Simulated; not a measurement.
**Honeycomb BeS monolayer in a perpendicular field**

What dipole does a perpendicular field induce in the honeycomb BeS monolayer, and does the gap follow? A positive field points along +c.

Main program and level: unnamed code; plane-wave DFT, PBE-D3(BJ), built-in PAW (set soft_1); PAW set soft_1.

## (1) The structure

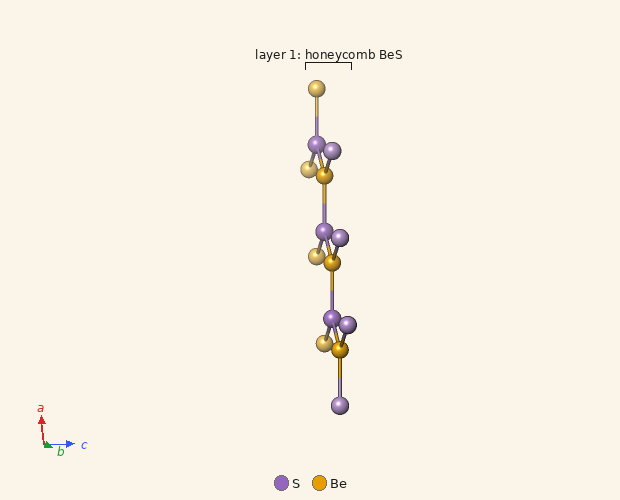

The cell as given, from the side, with the c axis across the page (sulfur purple, beryllium orange). 3×1×1 cells are drawn. Some periodic images of atoms are drawn too.

The cell holds 2 atoms: 1 S and 1 Be. Its edges and angles: a = 3.460 Å, b = 3.460 Å, c = 31.000 Å, α = 90.0°, β = 90.0°, γ = 120.0°. Vacuum lies along c.

## (2) Relaxation

The starting cell is a guess, so the in-plane lattice and the atoms are relaxed first, with the slab cut off from its images along the normal.

Contents of input.yaml:

```yaml
crystal:
  lattice:
    - [3.46, 0.0, 0.0]
    - [-1.73, 2.9964478971, 0.0]
    - [0.0, 0.0, 31.0]
  atoms:
    - { symbol: S, position: [0.6666666667, 0.3333333333, 0.5] }
    - { symbol: Be, position: [0.3333333333, 0.6666666667, 0.5] }
  periodic: [true, true, false]
kpoints:
  mp_grid: { grid: [12, 12, 1] }
hamiltonian:
  xc: pbe
  dispersion: d3bj
  pseudopotentials: { kind: paw, paw: { folder: soft_1 } }
scf:
  occupations: { method: fermi_dirac, width: 0.05 }
  convergence: { dr2_threshold: 1.0e-09 }
relax:
  f_tol: 0.004
  max_steps: 90
  cell: {}
output:
  write_potential: true
  write_density: true
  volumetric_format: npy
```

Started as:

```sh
dft run input.yaml --threads 2 --pin off --max-ram 3072MiB --backend cpu --events-out ev --progress --plain --runs-dir out
```

Numbers of over 12 decimals in the logs are rounded to 6 here.

Log:

```text
Warning: relax.cell: scf.convergence.dr2_threshold = 1e-9 eV is looser than the 2e-10 eV advised for a relaxation that steers and ends on the stress (1e-10 eV for each atom of the cell: 2). What an SCF threshold leaves in a stress goes as its square root, and in the free energy as the threshold itself, and one threshold admits the most on a small cell: [figures from the program's tests cut] Set scf.convergence.dr2_threshold to 2e-10 eV or tighter. The threshold is an SCF's pass mark: one that does not reach it within its budget of iterations ends unconverged, or closes short of it on a stop that the run arms, and scf.convergence.dr2_threshold's page says what that costs each kind of run
Engine: dft, aarch64-unknown-linux-gnu
Pseudopotentials: kind: paw
Pseudopotential: S, paw, valence charge 6, recommended cutoff 420 eV (normal), soft_1/S.paw
Pseudopotential: Be, paw, valence charge 2, recommended cutoff 420 eV (normal), soft_1/Be.paw
Functional definition: PBE
  parameter kappa = 0.804
  parameter beta = 0.066725
  exchange = pbe_x(kappa = kappa, mu = beta*pi^2/3)
  correlation = pbe_c(beta = beta)
Crystal: 2 atoms, lattice volume = 321.399 Å³
Basis set: ecut = 420 eV, 6217 PW (Γ), exchange–correlation on 48×48×432 points (8 copies of the dense FFT grid, shifted against one another)
Bands: 8, of which v1, the nominal top of the filled ones, is band 4 counted from 1 (3 counted from 0)
Symmetry: 12 space group operations
Space group: P-6m2 (ITA 187), of the structure as read, at distance tolerance 6.8e-5 Å
k-points: 19 of 144 (time reversal used)
Non-local potential: S, projectors of the file, l = 0: 2, l = 1: 2, l = 2: 1
Non-local potential: Be, projectors of the file, l = 0: 2, l = 1: 2, l = 2: 1
PAW form: soft (Blöchl's): semilocal exchange-correlation on the pseudo side does not see the compensation charge
PAW one-centre angular grid: S, 110 points (default); XC on 64 Gauss nodes
PAW one-centre angular grid: Be, 110 points (default); XC on 64 Gauss nodes
Initial density: superposition of atomic densities (neutral atoms: chi_scale 0, normalization atom)
Initial wavefunctions: pseudopotential atomic-orbital guess
Functional: x = pbe(κ = 0.804, μ = 0.219515), c = pbe(β = 0.066725)
SCF iter   1: F=—  HF=-997.125868 eV  |F-HF|=—  |Δ(HF+E_count)|=         —  Δρ=1.56e-2  dr2=1.06e0  ethr=3.10e-3  ⟨swp⟩=16.1  Hψ=2767  notcnv=0
preconditioner: auto → none  [insulator: Δε(μ)=4.814 eV  Ē_g=12.147 eV  σ=0.050 eV  W_gap=1.00  n_scr=14 (ndim 8)  ℏωp=5.9 eV  f_vac=0.820  D(μ)=0.00/eV (n_scr^D=0)  ε∞_Penn≈1.2]
SCF iter   2: F=—  HF=-996.812915 eV  |F-HF|=—  |Δ(HF+E_count)|=   3.13e-1  Δρ=6.75e-3  dr2=1.11e-1  ethr=3.10e-3  ⟨swp⟩=3.5  Hψ=523  notcnv=0
SCF iter   3: F=—  HF=-996.799145 eV  |F-HF|=—  |Δ(HF+E_count)|=   1.38e-2  Δρ=1.95e-3  dr2=1.32e-2  ethr=1.39e-3  ⟨swp⟩=3.5  Hψ=336  notcnv=0
SCF iter   4: F=—  HF=-996.799926 eV  |F-HF|=—  |Δ(HF+E_count)|=   7.81e-4  Δρ=4.15e-4  dr2=4.80e-4  ethr=1.65e-4  ⟨swp⟩=4.3  Hψ=414  notcnv=0
SCF iter   5: F=—  HF=-996.800188 eV  |F-HF|=—  |Δ(HF+E_count)|=   2.61e-4  Δρ=3.68e-5  dr2=4.61e-6  ethr=6.00e-6  ⟨swp⟩=2.7  Hψ=255  notcnv=0
SCF iter   6: F=—  HF=-996.800180 eV  |F-HF|=—  |Δ(HF+E_count)|=   7.98e-6  Δρ=6.59e-6  dr2=9.00e-8  ethr=5.76e-8  ⟨swp⟩=3.2  Hψ=301  notcnv=0
SCF iter   7: F=—  HF=-996.800198 eV  |F-HF|=—  |Δ(HF+E_count)|=   1.83e-5  Δρ=5.09e-7  dr2=5.64e-10  ethr=1.25e-11  ⟨swp⟩=10.8  Hψ=1214  notcnv=0
SCF iter   8: F=-996.800198 eV  HF=-996.800198 eV  |F-HF|=2.23e-11  |Δ(HF+E_count)|=  2.85e-10  Δρ=1.37e-7  dr2=5.14e-11  ethr=7.06e-12  ⟨swp⟩=6.7  Hψ=853  notcnv=0
SCF 1 converged in 8 iterations: F = -996.800198 eV  dr2 = 5.14e-11
  greatest PAW one-centre occupation: 0.843 electrons in one spin orbital (limit 2), on the S atom at site 0 (counted from 0), in its partial waves of l = 0
relax step   1: F+E_penalty+E_count = -996.80019781 eV  Δ(F+E_penalty+E_count) = +0.000e0 eV  max|allowed force component| = 1.110e-16 eV/Å  Δτ_max = 0.0000 Å  P = -0.610 N/m  Ω = 321.399 Å³  fix = [c, alpha, beta]  reactions: c -0.000 N/m  (8 SCF iters, accepted)
Crystal: 2 atoms, lattice volume = 319.910 Å³
Basis set: ecut = 420 eV, 6187 PW (Γ), exchange–correlation on 48×48×432 points (8 copies of the dense FFT grid, shifted against one another)
Initial density: handed on by an earlier stage of this run
Initial wavefunctions: those handed on with the density
iter 1 solved again at ethr=1.33e-6 eV; its pass at ethr=3.10e-3 eV (dr2=1.06e-4 eV) is discarded
SCF iter   1: F=—  HF=-996.801716 eV  |F-HF|=—  |Δ(HF+E_count)|=         —  Δρ=1.61e-4  dr2=1.29e-4  ethr=1.33e-6  ⟨swp⟩=3.8  Hψ=1923  notcnv=0
preconditioner: auto → none  [insulator: Δε(μ)=4.475 eV  Ē_g=11.375 eV  σ=0.050 eV  W_gap=1.00  n_scr=14 (ndim 8)  ℏωp=5.9 eV  f_vac=0.834  D(μ)=0.00/eV (n_scr^D=0)  ε∞_Penn≈1.3]
SCF iter   2: F=—  HF=-996.801665 eV  |F-HF|=—  |Δ(HF+E_count)|=   5.15e-5  Δρ=5.31e-5  dr2=1.28e-5  ethr=1.33e-6  ⟨swp⟩=2.0  Hψ=228  notcnv=0
SCF iter   3: F=—  HF=-996.801651 eV  |F-HF|=—  |Δ(HF+E_count)|=   1.38e-5  Δρ=5.73e-6  dr2=7.15e-8  ethr=1.61e-7  ⟨swp⟩=2.9  Hψ=278  notcnv=0
SCF iter   4: F=—  HF=-996.801665 eV  |F-HF|=—  |Δ(HF+E_count)|=   1.43e-5  Δρ=1.39e-6  dr2=9.52e-9  ethr=8.94e-10  ⟨swp⟩=3.3  Hψ=287  notcnv=0
SCF iter   5: F=-996.801665 eV  HF=-996.801665 eV  |F-HF|=5.56e-11  |Δ(HF+E_count)|=   1.67e-9  Δρ=4.05e-7  dr2=3.67e-10  ethr=1.25e-11  ⟨swp⟩=9.9  Hψ=1140  notcnv=0
SCF 2 converged in 5 iterations: F = -996.801665 eV  dr2 = 3.67e-10
relax step   2: F+E_penalty+E_count = -996.80166528 eV  Δ(F+E_penalty+E_count) = -1.467e-3 eV  max|allowed force component| = 1.863e-16 eV/Å  Δτ_max = 0.0000 Å  P = -0.360 N/m  Ω = 319.910 Å³  energy of the carried Pulay correction = +1.207e-5 eV  fix = [c, alpha, beta]  reactions: c -0.000 N/m  (5 SCF iters, accepted)
Crystal: 2 atoms, lattice volume = 317.785 Å³
Basis set: ecut = 420 eV, 6175 PW (Γ), exchange–correlation on 48×48×432 points (8 copies of the dense FFT grid, shifted against one another)
iter 1 solved again at ethr=2.76e-6 eV; its pass at ethr=3.10e-3 eV (dr2=2.21e-4 eV) is discarded
SCF iter   1: F=—  HF=-996.802548 eV  |F-HF|=—  |Δ(HF+E_count)|=         —  Δρ=2.33e-4  dr2=2.69e-4  ethr=2.76e-6  ⟨swp⟩=3.8  Hψ=1924  notcnv=0
preconditioner: auto → none  [insulator: Δε(μ)=4.473 eV  Ē_g=11.411 eV  σ=0.050 eV  W_gap=1.00  n_scr=14 (ndim 8)  ℏωp=5.9 eV  f_vac=0.834  D(μ)=0.00/eV (n_scr^D=0)  ε∞_Penn≈1.3]
SCF iter   2: F=—  HF=-996.802439 eV  |F-HF|=—  |Δ(HF+E_count)|=   1.09e-4  Δρ=7.67e-5  dr2=2.66e-5  ethr=2.76e-6  ⟨swp⟩=2.0  Hψ=228  notcnv=0
SCF iter   3: F=—  HF=-996.802422 eV  |F-HF|=—  |Δ(HF+E_count)|=   1.64e-5  Δρ=8.31e-6  dr2=1.49e-7  ethr=3.32e-7  ⟨swp⟩=3.0  Hψ=275  notcnv=0
SCF iter   4: F=—  HF=-996.802439 eV  |F-HF|=—  |Δ(HF+E_count)|=   1.61e-5  Δρ=1.68e-6  dr2=1.41e-8  ethr=1.86e-9  ⟨swp⟩=3.3  Hψ=280  notcnv=0
SCF iter   5: F=-996.802438 eV  HF=-996.802438 eV  |F-HF|=1.49e-10  |Δ(HF+E_count)|=   2.44e-9  Δρ=5.42e-7  dr2=6.43e-10  ethr=1.25e-11  ⟨swp⟩=9.5  Hψ=1100  notcnv=0
SCF 3 converged in 5 iterations: F = -996.802438 eV  dr2 = 6.43e-10
  greatest PAW one-centre occupation: 0.844 electrons in one spin orbital (limit 2), on the S atom at site 0 (counted from 0), in its partial waves of l = 0
relax step   3: F+E_penalty+E_count = -996.80243850 eV  Δ(F+E_penalty+E_count) = -7.732e-4 eV  max|allowed force component| = 6.476e-17 eV/Å  Δτ_max = 0.0000 Å  P = +0.009 N/m  Ω = 317.785 Å³  energy of the carried Pulay correction = +2.938e-5 eV  fix = [c, alpha, beta]  reactions: c +0.000 N/m  (5 SCF iters, accepted)
Initial wavefunctions: pseudopotential atomic-orbital guess (no wavefunctions were taken with the density)
iter 1 solved again at ethr=2.58e-6 eV; its pass at ethr=3.10e-3 eV (dr2=2.07e-4 eV) is discarded
SCF iter   1: F=—  HF=-996.802421 eV  |F-HF|=—  |Δ(HF+E_count)|=         —  Δρ=2.96e-6  dr2=6.81e-9  ethr=2.58e-6  ⟨swp⟩=4.7  Hψ=3082  notcnv=0
eigensolver tolerance schedule: the retry pair's looser diagonalisation over-reported the residual by 30321.93 of it (diagonalisation noise at an unbounded share of the residual, at the tolerance the schedule requests for it); recorded, not acted on — ethr = c·dr2/N_el stays at c = 1.0e-1
preconditioner: auto → none  [insulator: Δε(μ)=4.478 eV  Ē_g=11.399 eV  σ=0.050 eV  W_gap=1.00  n_scr=14 (ndim 8)  ℏωp=5.9 eV  f_vac=0.835  D(μ)=0.00/eV (n_scr^D=0)  ε∞_Penn≈1.3]
SCF iter   2: F=—  HF=-996.802410 eV  |F-HF|=—  |Δ(HF+E_count)|=   1.10e-5  Δρ=1.49e-6  dr2=3.74e-9  ethr=8.52e-11  ⟨swp⟩=5.8  Hψ=459  notcnv=0
SCF iter   3: F=-996.802410 eV  HF=-996.802410 eV  |F-HF|=1.98e-9  |Δ(HF+E_count)|=   1.06e-9  Δρ=9.46e-7  dr2=7.52e-10  ethr=1.25e-11  ⟨swp⟩=14.3  Hψ=1529  notcnv=0
the search or the solves at the SCF's close seem to have found levels that the self-consistency loop had missed (the run counts 1). By its estimate they hold under 1e-12 electrons; where the run keeps them, the occupations were computed again with them
SCF 4 converged in 3 iterations: F = -996.802410 eV  dr2 = 7.52e-10
relax step   4: F+E_penalty+E_count = -996.80240957 eV  Δ(F+E_penalty+E_count) = +2.893e-5 eV  max|allowed force component| = 6.476e-17 eV/Å  Δτ_max = 0.0000 Å  P = +0.008 N/m  Ω = 317.785 Å³  fix = [c, alpha, beta]  reactions: c +0.000 N/m  stress off target by 8.20e-3 N/m on what of the cell is left free  SCF on the basis re-selected at this cell (its energy is not comparable with the rows above)  (3 SCF iters)
basis re-selected at this cell: Δ(F+E_penalty+E_count) = +2.893e-5 eV, ΔP = -0.000 N/m vs the last step (what re-selecting the basis moved, of the pressure what is left beyond the Pulay correction that the steps carried, after the strain that the cell walked since its last selection, with what the two solves' SCF thresholds leave and, on support functions, any second-order correction that the steps lacked; it is no m [...]
WARN: The input density's exchange-correlation potential varies sharply where the density is thin. Do not read a vacuum level from v_tot or v_xc, or from such a field of the output density. On a cell that repeats whose density bears no net charge and no dipole along the vacuum's axis use v_es (v_loc + v_h of the components); under efield.dipole_correction with no amplitude use v_es + v_field, which holds any external [...]
SCF converged after 3 iterations
Free energy (F): -996.802410 eV
Harris-Foulkes:  -996.802410 eV  (|F-HF|=1.98e-9)
Internal energy: -996.802410 eV  (E = F + TS)
E sigma→0 (E₀):  -996.802410 eV
Fermi energy:    -4.192667 eV
--- Per-component energies (eV) ---
  E_band       = -86.750451
  E_kinetic    = 126.314339
  E_local      = -4149.491457  (includes V_loc(G=0)·N_el)
  E_nonlocal   = 38.360318
  E_hartree    = 2006.022960
  E_xc         = -108.940778
  E_vxc        = -102.770671  (∫ρ·V_xc dr)
  E_paw        = -667.499852  (= ΣΔE_a)
  E_vpaw       = -11.208901  (= ΣTr[D̂ρ^β])
  E_aug_tail   = -0.000000  (compensation charges beyond the density's cutoff)
  E_ewald      = 1758.677558
  E_disp       = -0.245498  (pairwise vdW)
  E_smearing   = -0.000000  (= −TS)
  E_closure    = 0.000000  (closes the sum)
  Σ components = -996.802410   (vs F -996.802410, Δ=0.00e0)
--- Forces (eV/Å), atoms counted from 1 ---
  atom   1  S      0.00000000    -0.00000000    -0.00000000
  atom   2  Be     0.00000000    -0.00000000    -0.00000000
  max |Σ_I F_I| component: 3.15e-16 eV/Å
--- 2D stress c σ (N/m, compression-positive) ---
        0.008198      -0.000000       0.000000
       -0.000000       0.008198       0.000000
        0.000000       0.000000       0.000000
  P = ½ c Tr σ = 0.0082 N/m
--- Band table (eV; the first three rows and the last of 19) ---
  k-point 0: bands = ["-18.6168", "-8.5076", "-6.9658", "-6.9658", "-1.4125 (-1.4125°)", "-0.2582 (-0.2600°)", "0.1628", "0.1713"]
  k-point 1: bands = ["-18.5607", "-8.4243", "-7.3267", "-7.0958", "-1.2532 (-1.2532°)", "-0.1582 (-0.1598°)", "0.0140", "0.3430"]
  k-point 2: bands = ["-18.3998", "-8.1850", "-8.1809", "-7.4136", "-0.9164 (-0.9164°)", "-0.0974 (-0.0974°)", "0.0989", "0.7128"]
  k-point 18: bands = ["-17.4031", "-10.2893", "-10.1206", "-6.4227", "-1.8069", "1.6680", "3.0784", "3.3132"]
  ° read free of the cell's end (the report's vacuum.weakly_bound_levels)
--- Relaxed structure (3 steps of the walk, 3 accepted, 1 SCFs on fresh bases) ---
  F+E_penalty+E_count = -996.80240957 eV   max|allowed force component| = 6.476e-17 eV/Å   (the final SCF, on the basis selected at the relaxed cell)
  cell:  # Å, volume = 317.7852 Å³
    - [3.440493, 0, 0]
    - [-1.720246, 2.979554, 0]
    - [0, 0, 31.0]
  atoms:
    - { symbol: S, position: [0.666667, 0.333333, 0.5] }
    - { symbol: Be, position: [0.333333, 0.666667, 0.5] }
```

Wall time 12 s (2 threads of Arm Neoverse V1, shared host); peak memory 0.45 GiB; 22 s of CPU time.

The steps of the relaxation:

| step | energy less that of the first step (eV) | largest force component (eV/Å) | volume (Å³) |
| --- | --- | --- | --- |
| 1 | 0.0000 | 0.0000 | 321.40 |
| 2 | -0.0015 | 0.0000 | 319.91 |
| 3 | -0.0022 | 0.0000 | 317.79 |
| 4* | -0.0022 | 0.0000 | 317.79 |

Relaxation steps marked * repeat the geometry before them on a plane-wave basis chosen anew for their cell, so energy and pressure can jump there.

The run keeps the 12 symmetry operations that it works with, so distortions that break them were not tested.

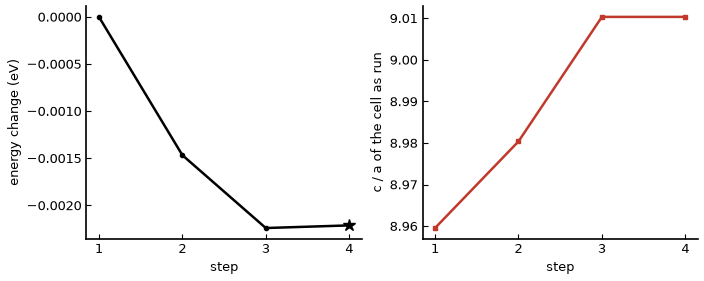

Energy and cell shape along the relaxation. Stars mark steps on a basis chosen anew.

| cell as run | before | after | change |
| --- | --- | --- | --- |
| a (Å) | 3.460 | 3.440 | -0.6 % |
| b (Å) | 3.460 | 3.440 | -0.6 % |

The relaxed structure:

```
S Be
1.0
     3.44049    0.00000    0.00000
    -1.72025    2.97955    0.00000
     0.00000    0.00000   31.00000
S Be
1 1
Direct
  0.66667 0.33333 0.50000
  0.33333 0.66667 0.50000
```

Numbers from this step:

| Item | Value |
| --- | --- |
| gap on the k-mesh | 4.478 eV |

The lattice constant a goes from 3.460 to 3.440 Å.

(Part 1 of 2 ends here.)

[Logs are printed without paths, hosts, clocks, repeated set-up lines and the standing remarks that a program may print on its own settings, such as how far it seeks lower states.]

[Hosts, paths, dates, database ids (printed as entryN), source tags and the programs' standing remarks are cut or masked in the printed files.]

[Maps of the electrostatic potential energy from the program leave out the sawtooth potential of an applied field or a dipole correction, so their vacuum need not be flat; planar profiles and work functions include it.]
